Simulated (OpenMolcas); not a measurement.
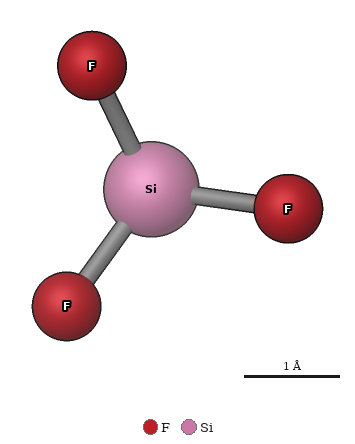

Fig. 1: The structure as given in the input (ball-and-stick view, seen at a tilt). Bond lengths as drawn: F–Si 1.58 Å.

Single-point calculation of SiF3 (part 1 of 2)

The run: single-point calculation of SiF3, multiplicity 2, SMILES F[Si](F)F. Method and program: MC-PDFT (trevPBE)/6-31G** (OpenMolcas 26.06).

The geometry comes from this level: PBE0-D4/def2-TZVP.

## The input
```
&gateway
  coord
  4
  angstrom
  F        0.784850      -0.507040       1.151700
  Si      -0.282750       0.213060       0.234280
  F       -0.994260      -0.892250      -0.644340
  F        0.492160       1.186230      -0.741640
  basis=6-31G**
  group=NoSym

&seward

&rasscf
  fileorb=$CurrDir/step2.RasOrb
  spin=2
  nactel=5 0 0
  inactive=18
  ras2=6
  orblisting=Few
  orbappear=Compact

&mcpdft
  ksdft=T:revPBE
  lambda=0.25
```

Hardware: 1 thread of Arm Neoverse V2, 24 GiB of memory available, shared host.

Launch command:
```bash
export MOLCAS_MEM=1860
pymolcas step13.inp > step13.log
```

## Output
```
--- Start Module: gateway ---

                                              &GATEWAY

                       available to each process: 1.9 GB of memory, 1 thread

++    Symmetry information:
      ---------------------

                    Character Table for C1

                             E
                    a        1  x, y, xy, Rz, z, xz, Ry, yz, Rx, I
--

++    Basis set information:
      ----------------------

      Basis set label: F.6-31G**.........

      Electronic valence basis set:
      ------------------
      Associated Effective Charge   9.000000 au
      Associated Actual Charge      9.000000 au
      Nuclear Model: Point charge

      Shell  nPrim  nBasis  Cartesian Spherical Contaminant
         s      10       3        X
         p       4       2        X
         d       1       1        X

      Basis set label: SI.6-31G**.........

      Electronic valence basis set:
      ------------------
      Associated Effective Charge  14.000000 au
      Associated Actual Charge     14.000000 au
      Nuclear Model: Point charge

      Shell  nPrim  nBasis  Cartesian Spherical Contaminant
         s      16       4        X
         p      10       3        X
         d       1       1        X

      Basis set label: F.6-31G**.........

      Electronic valence basis set:
      ------------------
      Associated Effective Charge   9.000000 au
      Associated Actual Charge      9.000000 au
      Nuclear Model: Point charge

      Shell  nPrim  nBasis  Cartesian Spherical Contaminant
         s      10       3        X
         p       4       2        X
         d       1       1        X
--

++    Molecular structure info:
      -------------------------

                    ************************************************
                    **** Cartesian Coordinates / bohr, angstrom ****
                    ************************************************

     Center  Label                x              y              z                     x              y              z
        1      F1               1.483152      -0.958167       2.176398              0.784850      -0.507040       1.151700
        2      SI2             -0.534320       0.402625       0.442725             -0.282750       0.213060       0.234280
        3      F3              -1.878879      -1.686108      -1.217626             -0.994260      -0.892250      -0.644340
        4      F4               0.930048       2.241650      -1.401496              0.492160       1.186230      -0.741640

                    ***************************************
                    *    InterNuclear Distances / bohr    *
                    ***************************************

               1 F1            2 SI2           3 F3            4 F4
    1 F1       0.000000
    2 SI2      2.987903        0.000000
    3 F3       4.832447        2.987877        0.000000
    4 F4       4.831778        2.987899        4.832304        0.000000

                    *******************************************
                    *    InterNuclear Distances / angstrom    *
                    *******************************************

               1 F1            2 SI2           3 F3            4 F4
    1 F1       0.000000
    2 SI2      1.581130        0.000000
    3 F3       2.557221        1.581117        0.000000
    4 F4       2.556867        1.581128        2.557145        0.000000

                    **************************************
                    *    Valence Bond Angles / degree    *
                    **************************************
                          Atom centers                 Phi
                      1 F1       2 SI2      3 F3       107.93
                      1 F1       2 SI2      4 F4       107.91
                      3 F3       2 SI2      4 F4       107.93
--

            Nuclear Potential Energy            176.79845118 au

--- Stop Module: gateway /rc=_RC_ALL_IS_WELL_ ---

--- Start Module: seward ---

                                              &SEWARD

                       available to each process: 1.9 GB of memory, 1 thread

               SEWARD will generate:
                  Multipole Moment integrals up to order  2
                  Kinetic Energy integrals
                  Nuclear Attraction integrals (point charge)
                  One-Electron Hamiltonian integrals
                  Velocity integrals
                  Orbital angular momentum around ( -0.0565   0.0425   0.0468 )
                  Velocity quadrupole around ( -0.0565   0.0425   0.0468 )
                  Two-Electron Repulsion integrals

                   Integrals are discarded if absolute value <: 1.00E-14
                   Integral cutoff threshold is set to       <: 1.00E-16

            Nuclear Potential Energy            176.79845118 au

      Basis set specifications :
      Symmetry species         a
      Basis functions           64

--- Stop Module: seward /rc=_RC_ALL_IS_WELL_ ---
--- Module seward spent 1 second ---

--- Start Module: rasscf ---

                                              &RASSCF

                       available to each process: 1.9 GB of memory, 1 thread

      Header of the ONEINT file:
      --------------------------

      OrdInt status: non-squared

      Cartesian coordinates in angstrom:
      -----------------------------------------------------
      No.  Label        X            Y            Z
      -----------------------------------------------------
       1   F1         0.78485000  -0.50704000   1.15170000
       2   SI2       -0.28275000   0.21306000   0.23428000
       3   F3        -0.99426000  -0.89225000  -0.64434000
       4   F4         0.49216000   1.18623000  -0.74164000
      -----------------------------------------------------
      Nuclear repulsion energy =  176.79845118

++    Wave function specifications:
      -----------------------------

      Number of closed shell electrons          36
      Number of electrons in active shells       5
      Max number of holes in RAS1 space          0
      Max nr of electrons in RAS3 space          0
      Number of inactive orbitals               18
      Number of active orbitals                  6
      Number of secondary orbitals              40
      Spin quantum number                      0.5
      State symmetry                             1
--

++    Orbital specifications:
      -----------------------

      Symmetry species                           1
                                                 a
      Frozen orbitals                            0
      Inactive orbitals                         18
      Active orbitals                            6
      RAS1 orbitals                              0
      RAS2 orbitals                              6
      RAS3 orbitals                              0
      Secondary orbitals                        40
      Deleted orbitals                           0
      Number of basis functions                 64
--

++    CI expansion specifications:
      ----------------------------

      Number of CSFs                           210
      Number of determinants                   300
      Number of root(s) required                 1
      Root chosen for geometry opt.              1
      CI root used                               1

      highest root included in the CI            1
      max. size of the explicit Hamiltonian    200
--

++    Optimization specifications:
      ----------------------------

      RASSCF algorithm: Conventional
      Maximum number of macro iterations       200
      Maximum number of SX iterations          100
      Threshold for RASSCF energy            1.000E-08
      Threshold for max MO rotation          1.000E-01
      Threshold for max BLB element          1.000E-04
      Level shift parameter                  5.000E-01
      Make Quasi-Newton update
--

      The MO-coefficients are taken from the file:
      step2.RasOrb
      Title: RASSCF average (pseudo-natural) orbitals

      Total molecular charge    0.00

      ************************************************************************************************************************
      *                                            Wave function control section                                             *
      ************************************************************************************************************************

                                         RASSCF iterations: Energy and convergence statistics
                                         ----------------------------------------------------

          iter iter root      energy       change     param      element    value   shift minimum  type update hh:mm:ss
 Nr of preliminary CI iterations:   2
        1   1    5    1  -587.43246387    0.00E+00   2.45E-04   19  36 1 -1.29E-05   0.12   0.00    SX    NO    0:00:00
        2   1    4    1  -587.43246387   -5.60E-09  -1.26E-04   19  31 1  4.93E-06   0.12   0.00    SX    NO    0:00:00
        3   1    4    1  -587.43246387   -3.23E-09   1.16E-04   14  20 1 -3.59E-06   0.12   0.00    SX    NO    0:00:00
        4   3    4    1  -587.43246399   -1.12E-07* -1.17E-04   11  22 1  1.22E-05   0.12   0.00    SX    NO    0:00:00
        5   1    4    1  -587.43246399   -3.42E-09  -7.22E-04   14  20 1 -3.65E-06   0.12   2.50    QN   YES    0:00:00
      Convergence after  5 iterations
        6   3    4    1  -587.43246400   -1.43E-08* -7.22E-04   11  22 1 -2.85E-05   0.12   2.50    QN   YES    0:00:00

      ************************************************************************************************************************
                                                      Wave function printout:
                       occupation of active orbitals, and spin coupling of open shells (u,d: Spin up or down)
      ************************************************************************************************************************

      Note: transformation to natural orbitals
      has been made, which may change the order of the CSFs.

      printout of CI-coefficients larger than  0.05 for root  1
      energy=    -587.432464
      conf/sym  111111     Coeff  Weight
             1  22u000   0.99160 0.98327
            52  20u020   0.05859 0.00343
            75  02u002   0.06302 0.00397

      Natural orbitals and occupation numbers for root  1
      sym 1:   1.982962   1.983993   1.000640   0.001519   0.014546   0.016341

      ************************************************************************************************************************
      *                                                    Final results                                                     *
      ************************************************************************************************************************

++    Final optimization conditions:
      ------------------------------

      Average CI energy                            -587.43246400
      RASSCF energy for state  1                   -587.43246400
      Super-CI energy                                -0.00000000
      RASSCF energy change                            0.00000000
      Max change in MO coefficients              -1.768E-03
      Max non-diagonal density matrix element    -7.220E-04
      Maximum BLB matrix element                 -2.849E-05
      (orbital pair  11,  22 in symmetry   1)
      Norm of electronic gradient            4.246E-05
--

      Final state energy(ies):
      ------------------------

::    RASSCF root number  1 Total energy:   -587.43246400

++    Molecular orbitals:
      -------------------

      Pseudonatural active orbitals and approximate occupation numbers

      MOLECULAR ORBITALS FOR SYMMETRY SPECIES 1: a
```

Timing: the OpenMolcas run behind this (4 atoms in its input) needed 3.3 s of wall time on one thread of Arm Neoverse V2. The machine was shared, so the time is rough.
